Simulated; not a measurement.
# Band line-up in the AlN/GaN superlattice

A superlattice of AlN and GaN along [001], 8 atomic planes of each, on a common in-plane lattice constant of 4.507 Å (cubic cell); both have the zinc-blende structure. The atoms are relaxed. Colours compare each state's weight in a slice in the middle of either layer; small dots are states that lie mostly near the interfaces. Calculated with the LDA functional (a plane-wave cutoff of 420 eV and 8 × 8 × 2 k-points). Zero is the highest filled state on the path.

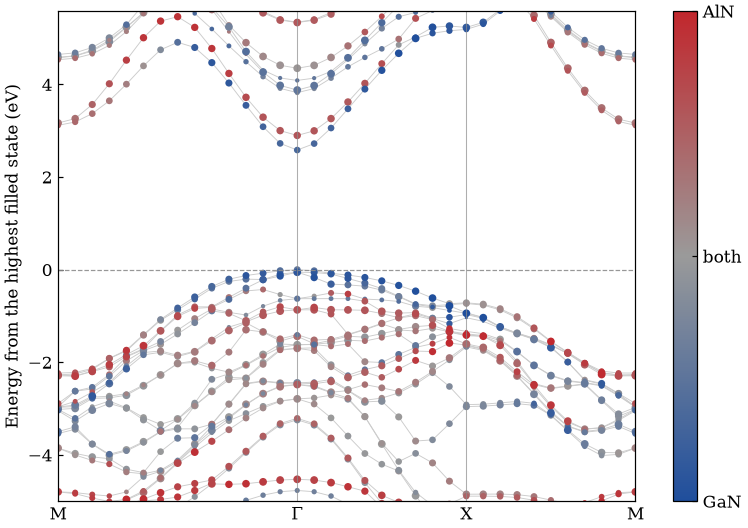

The highest filled state on the path, at Γ, and the lowest empty one, at Γ, both lie mostly on GaN. The gap between them is 2.58 eV, which LDA as a rule makes too small. Both edges belong to GaN, so electrons and holes would gather there: a type-I line-up. The functional's gap error differs between the two materials, which can move close edges past each other. AlN is stretched in the plane: its atomic planes lie 8 % closer together than in a cubic crystal of that constant. GaN is stretched in the plane: its atomic planes lie 2 % closer together than in a cubic crystal of that constant. Strain and the thinness of the layers move the edges, and states at Γ can stem from other points of the layers' own zones, since the long cell folds them together. Spin–orbit coupling is left out.

Cost of the run (SCF, states at listed k-points and DOS, LDA, AlGaN2, 16 atoms, k-mesh 8×8×2, cutoff 420 eV, dense mesh 12×12×4): 47 s of wall time on 3 threads of Intel Xeon at 2.80GHz (Skylake/Cascade Lake), shared host.
